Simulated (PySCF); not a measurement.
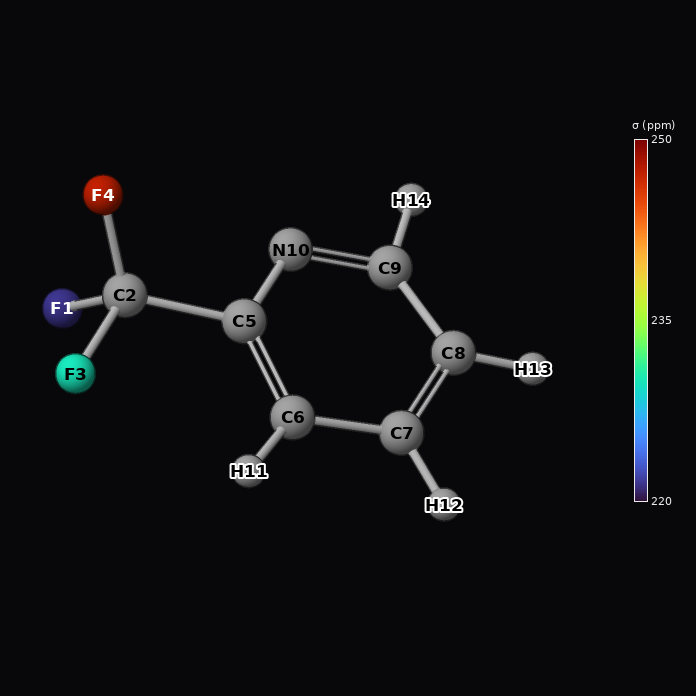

Atoms are coloured by their isotropic NMR shieldings (F only, the others grey). Geometry: a frame of a GFN2-xTB molecular-dynamics simulation, not a minimum. Properties computed with GIAO PBE0/pcSseg-1 NMR shielding, non-relativistic, gas phase (PySCF 2.14.0).

List the isotropic NMR shieldings of the F atoms.

```csv
atom,σ (ppm)
F1,221.4
F3,229.9
F4,247.3
```

The PBE0/pcSseg-1 NMR shielding run behind this (14 atoms in its input) needed 71 s of wall time on one thread (processor not recorded).
